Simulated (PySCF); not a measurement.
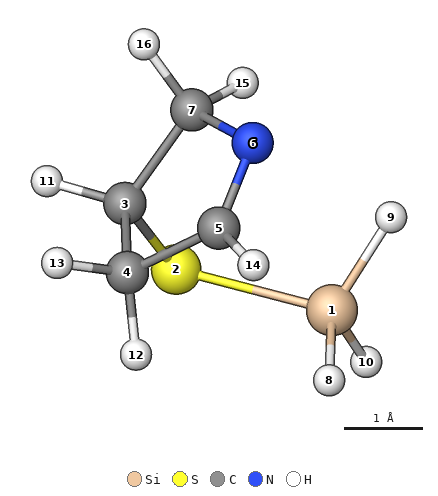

*The structure as given in the input (ball-and-stick view, seen at a tilt; atoms are numbered from 1 in the order of the input).*

Bond lengths as drawn: C–C 1.50 to 1.54 Å, C–H 1.08 to 1.09 Å, C–N 1.26 to 1.44 Å, C–S 1.83 Å, H–Si 1.45 to 1.46 Å and S–Si 2.15 Å.

## Run report: C4H9NSSi, NMR shielding calculation

- system: C4H9NSSi
- method: GIAO PBE0/pcSseg-1 NMR shielding, non-relativistic, gas phase (PySCF 2.14.0)

The geometry comes from this level: GFN2-xTB. Figures and captions count atoms from 1; the log counts them from 0 in places.

Output:
```
coarse grid: 14240 points
cycle   1  E = -899.6252693865  dE =  8.532e-01  |g| = 3.409e-01  |ddm| = 3.650e+00
cycle   2  E = -899.6081718890  dE =  1.710e-02  |g| = 4.615e-01  |ddm| = 8.756e-01
cycle   3  E = -899.6557147257  dE = -4.754e-02  |g| = 1.051e-01  |ddm| = 4.724e-01
cycle   4  E = -899.6578786012  dE = -2.164e-03  |g| = 3.716e-02  |ddm| = 1.094e-01
cycle   5  E = -899.6581984139  dE = -3.198e-04  |g| = 4.389e-03  |ddm| = 4.176e-02
cycle   6  E = -899.6582026460  dE = -4.232e-06  |g| = 1.391e-03  |ddm| = 7.138e-03
final grid: 127848 points
cycle   7  E = -899.7013574963  dE = -3.808e-05  |g| = 7.550e-03  |ddm| = 3.333e-02
cycle   8  E = -899.7013464397  dE =  1.106e-05  |g| = 1.002e-02  |ddm| = 1.683e-02
cycle   9  E = -899.7013715114  dE = -2.507e-05  |g| = 8.126e-04  |ddm| = 1.043e-02
cycle  10  E = -899.7013716582  dE = -1.469e-07  |g| = 3.093e-04  |ddm| = 1.089e-03
cycle  11  E = -899.7013716792  dE = -2.095e-08  |g| = 9.656e-05  |ddm| = 3.243e-04
cycle  12  E = -899.7013716808  dE = -1.651e-09  |g| = 5.045e-05  |ddm| = 1.141e-04
cycle  13  E = -899.7013716814  dE = -5.416e-10  |g| = 5.183e-06  |ddm| = 4.305e-05
```

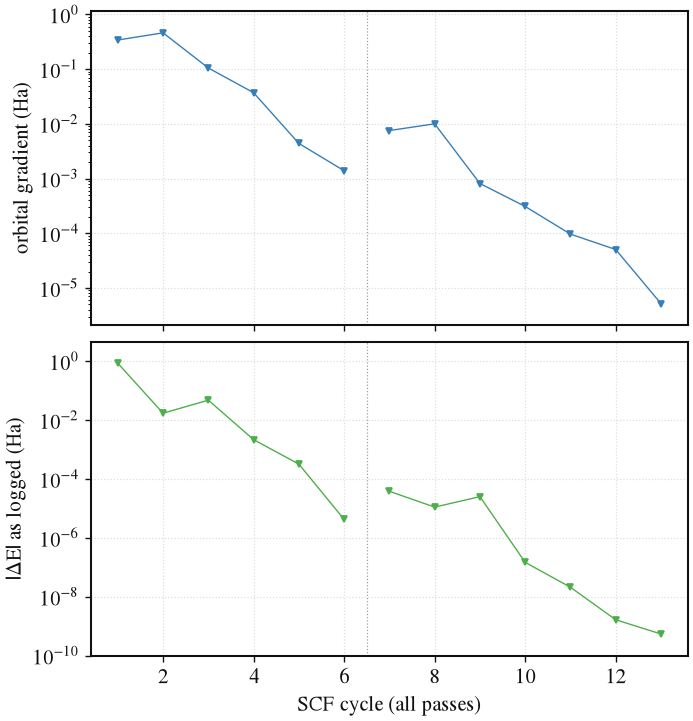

*Convergence of the self-consistent field: orbital gradient and size of the energy change against the SCF cycle. The dotted line marks the change from a coarse to the final integration grid.*

The first 6 cycles use a coarse grid, the final grid takes over at cycle 7, and the field converges after 13 cycles in all.

```
converged SCF energy = -899.7013716814

GIAO shielding tensors (ppm)
atom      isotropic    diamagn.    paramagn.     s11        s22        s33       span
  0 Si     415.329     879.612    -464.283    380.850    411.988    453.147     72.297
  1 S      591.182    1058.174    -466.992    326.116    578.059    869.370    543.254
  2 C      145.777     251.098    -105.321    126.822    154.402    156.108     29.286
  3 C      136.627     252.273    -115.647    107.559    138.489    163.832     56.274
  4 C       19.033     256.058    -237.024    -79.570     29.670    106.999    186.569
  5 N     -116.061     327.464    -443.525   -470.532   -100.400    222.750    693.282
  6 C      112.864     248.805    -135.941     75.439    115.681    147.473     72.034
  7 H       27.669      29.937      -2.268     23.775     26.424     32.807      9.032
  8 H       27.632      29.424      -1.792     23.947     26.157     32.792      8.844
  9 H       27.550      28.754      -1.205     23.642     25.014     33.993     10.351
 10 H       28.463      32.157      -3.694     23.305     25.955     36.130     12.825
 11 H       29.177      31.764      -2.586     25.050     28.936     33.546      8.497
 12 H       28.627      30.396      -1.769     24.290     25.851     35.741     11.450
 13 H       24.273      30.699      -6.427     22.674     23.986     26.158      3.484
 14 H       27.534      31.004      -3.470     24.287     26.681     31.635      7.349
 15 H       27.274      29.875      -2.601     23.230     25.499     33.093      9.863
```

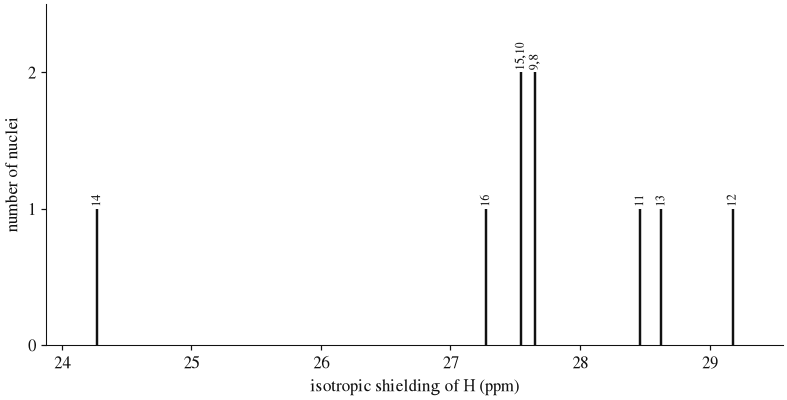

*Isotropic shieldings of the hydrogen nuclei in this fixed geometry, labelled by atom number; shielding grows to the right, so chemical shift grows to the left.*

The least shielded is H14 (24.3 ppm), the most shielded H12 (29.2 ppm).

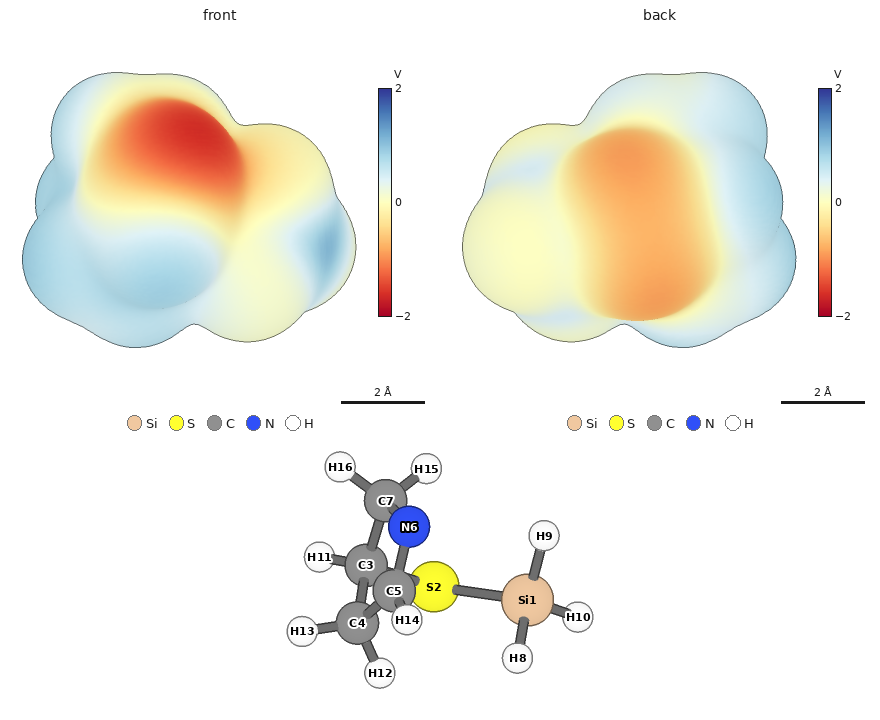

*The molecular electrostatic potential painted on the density surface at 0.001 e/bohr³, seen at a tilt and from behind; the colour scale runs from red (negative) to blue (positive). The bare structure is drawn below in the same view.*

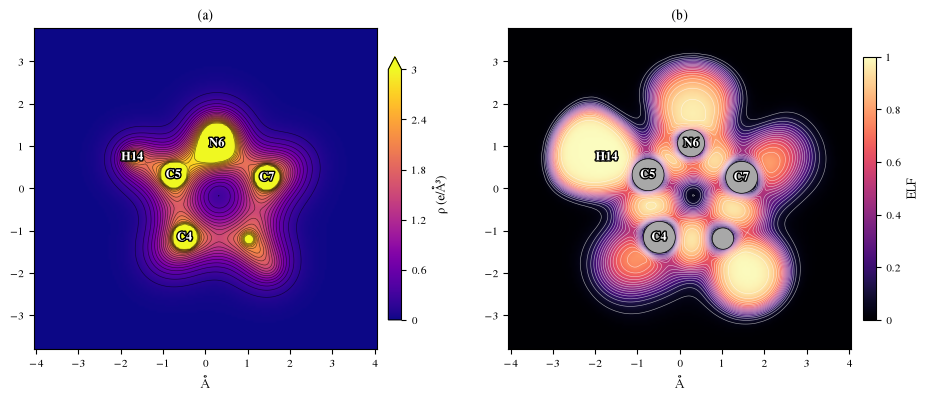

*(a) total electron density; (b) electron localisation function on the plane of atoms N6, C5 and H14. Grey discs, where drawn, cover atomic cores.*

The section cuts through C, N and H sites. C–N (1.26 Å): ρ at the midpoint is about 2.9 e/Å³; the ELF peaks at about 0.90 between the atoms (a double or triple bond).

This output came from the following input.

Input file:
```
{"job": {"kind": "nmr", "xc": "PBE0", "basis": "pcSseg-1"}, "charge": 0, "multiplicity": 1}
Si     2.192461    -0.185768     0.792415
S      1.337158    -0.536561    -1.143825
C     -0.441708    -0.141877    -0.937633
C     -1.109356    -1.008784     0.132746
C     -1.208901    -0.034105     1.271501
N     -0.975940     1.170968     0.988141
C     -0.664667     1.291452    -0.413954
H      1.570610    -1.089173     1.755316
H      1.999726     1.203597     1.178518
H      3.582427    -0.524969     0.545607
H     -0.856576    -0.291957    -1.932290
H     -0.538412    -1.902995     0.382017
H     -2.111076    -1.320872    -0.175512
H     -1.476105    -0.327388     2.273911
H      0.205363     1.935394    -0.549170
H     -1.512604     1.771982    -0.911716
```

The first line tells a small driver script what to run in PySCF; the rest is the geometry in Å.

Launch command:
```bash
OMP_NUM_THREADS=1 python <driver script> task.json out
```

Key numbers:

- outcome: converged
- total energy: −899.701372 hartree
- HOMO: −6.87 eV
- LUMO: −0.20 eV
- dipole moment: 1.67 D
- isotropic shielding, Si: 415.3 ppm
- isotropic shielding, S: 591.2 ppm
- isotropic shielding, C: 19.0 to 145.8 ppm
- isotropic shielding, N: −116.1 ppm
- isotropic shielding, H: 24.3 to 29.2 ppm
- hardware: 1 CPU thread, shared host
- wall time: 28 s
- peak memory: 0.82 GiB

Hardware: one thread of Arm Neoverse V2. The machine was shared with other jobs.
